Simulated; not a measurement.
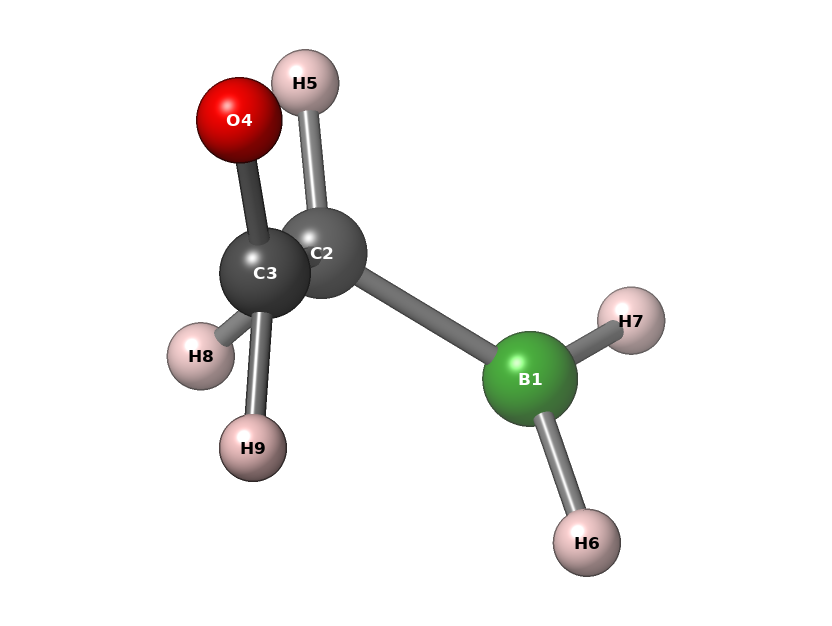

C2 lies behind C3. The molecule seen a little off the C3–C2 bond, C3 in front. Atoms fade into the background with distance from the viewer. Computed geometry: PBE-D4/def2-SVP optimisation. No frequency run is at hand to confirm it as a minimum.

### What is the torsion angle O4–C3–C2–B1? The sign is positive where the front bond must turn clockwise to cover the back bond.

125°, anticlinal.

Time and hardware: the run behind this (9 atoms in its input) took 31 s of wall time on 2 threads of Arm Neoverse V2. The host was shared, so the time is rough. The program was a development build.
